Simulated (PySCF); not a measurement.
Single-point calculation of GeH

System: GeH, multiplicity 2.
Method: UKS-based B3LYP, Ge def2-TZVP, H def2-TZVP; non-relativistic Hamiltonian; density fitting (PySCF 2.14.0).

The geometry comes from this level: PBE0.

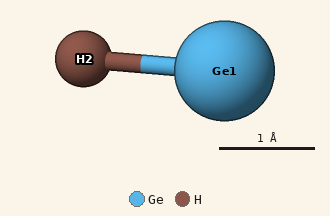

Fig. 1: The input geometry (ball-and-stick view, seen at a tilt; atoms are numbered from 1 in the order of the input). Sticks mark near contacts. Bond lengths as drawn: Ge–H 1.60 Å.

## Input file
```python
from pyscf import gto, scf, dft
mol = gto.M(atom='''
Ge    -0.000000     0.000000    -0.021540
H      0.000000    -0.000000     1.579872''',
    basis={'Ge': 'def2-TZVP', 'H': 'def2-TZVP'},
    charge=0, spin=1)
mf = dft.UKS(mol, xc='B3LYP')
mf.grids.atom_grid = (75, 302)
aux = {'Ge': 'def2-universal-JKFIT', 'H': 'def2-universal-JKFIT'}
mf = mf.density_fit(auxbasis=aux)
mf.conv_tol = 1e-09
mf.diis_space = 10
mf.max_cycle = 60
mf.verbose = 4
mf.kernel()
```

The script is an equivalent of the set-up of the self-consistent field. The run itself was carried out by a driver, which started from the orbitals of the step before it where there was one and computed the further properties.

Run on 4 threads of Arm Neoverse V2, 24 GiB of memory available, shared host.

Command:
```bash
OMP_NUM_THREADS=4 python axn.py task.json out
```

## Output
```
init E= -2077.57759947482
  alpha nocc = 17  HOMO = -0.183348309980647  LUMO = -0.0827047464746622
  beta  nocc = 16  HOMO = -0.269652546834473  LUMO = -0.114318823174939
  HOMO = -0.183348309981  LUMO = -0.114318823175  gap/eV = 1.87839
cycle= 1 E= -2077.57798540273  delta_E= -0.000386  |g|= 0.0255  |ddm|= 0.0494
  alpha nocc = 17  HOMO = -0.183930472010926  LUMO = -0.0839424405102056
  beta  nocc = 16  HOMO = -0.269126007181486  LUMO = -0.114989315173744
  HOMO = -0.183930472011  LUMO = -0.114989315174  gap/eV = 1.87598
cycle= 2 E= -2077.57795619763  delta_E= 2.92e-05  |g|= 0.0296  |ddm|= 0.0224
  alpha nocc = 17  HOMO = -0.183032148784263  LUMO = -0.0831445276793827
  beta  nocc = 16  HOMO = -0.268585817288073  LUMO = -0.114111944415172
  HOMO = -0.183032148784  LUMO = -0.114111944415  gap/eV = 1.87541
cycle= 3 E= -2077.57807298247  delta_E= -0.000117  |g|= 0.0007  |ddm|= 0.0123
  alpha nocc = 17  HOMO = -0.183154762073408  LUMO = -0.0833570444063962
  beta  nocc = 16  HOMO = -0.268775041609239  LUMO = -0.114266434585214
  HOMO = -0.183154762073  LUMO = -0.114266434585  gap/eV = 1.87455
cycle= 4 E= -2077.57807314289  delta_E= -1.6e-07  |g|= 0.000208  |ddm|= 0.00102
  alpha nocc = 17  HOMO = -0.183140679958936  LUMO = -0.0833641400378538
  beta  nocc = 16  HOMO = -0.268725403905563  LUMO = -0.114260553832191
  HOMO = -0.183140679959  LUMO = -0.114260553832  gap/eV = 1.87432
cycle= 5 E= -2077.57807318028  delta_E= -3.74e-08  |g|= 5.83e-05  |ddm|= 0.000326
  alpha nocc = 17  HOMO = -0.183122940110145  LUMO = -0.083352676622316
  beta  nocc = 16  HOMO = -0.268705438525147  LUMO = -0.114245464625077
  HOMO = -0.18312294011  LUMO = -0.114245464625  gap/eV = 1.87425
cycle= 6 E= -2077.57807318258  delta_E= -2.31e-09  |g|= 1.03e-05  |ddm|= 0.000113
  alpha nocc = 17  HOMO = -0.183126748233047  LUMO = -0.0833568910662024
  beta  nocc = 16  HOMO = -0.268706625064775  LUMO = -0.114249928501949
  HOMO = -0.183126748233  LUMO = -0.114249928502  gap/eV = 1.87423
Extra cycle  E= -2077.57807318268  delta_E= -9.82e-11  |g|= 9.42e-06  |ddm|= 3e-05
converged SCF energy = -2077.57807318268  <S^2> = 0.75273512  2S+1 = 2.0027333
```

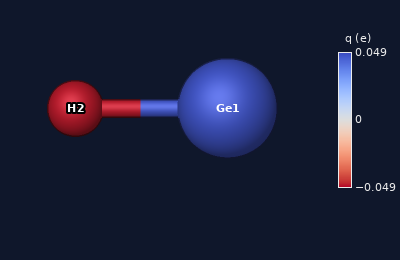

Fig. 2: Mulliken charges, as the colour of each atom (ball-and-stick view, seen on its broad side; atoms are numbered from 1 in the order of the input; Mulliken charges depend strongly on the basis). By element: Ge +0.05 and H −0.05 e.

## Key numbers

```json
{"quantity": "outcome", "value": "converged"}
{"quantity": "total energy", "value": "−2077.578073 hartree"}
{"quantity": "⟨S²⟩", "value": "0.753"}
{"quantity": "dipole moment", "value": "0.22 D"}
{"quantity": "wall time", "value": "0.7 s (CPU time 1.9 s)"}
{"quantity": "peak memory", "value": "0.43 GiB"}
```
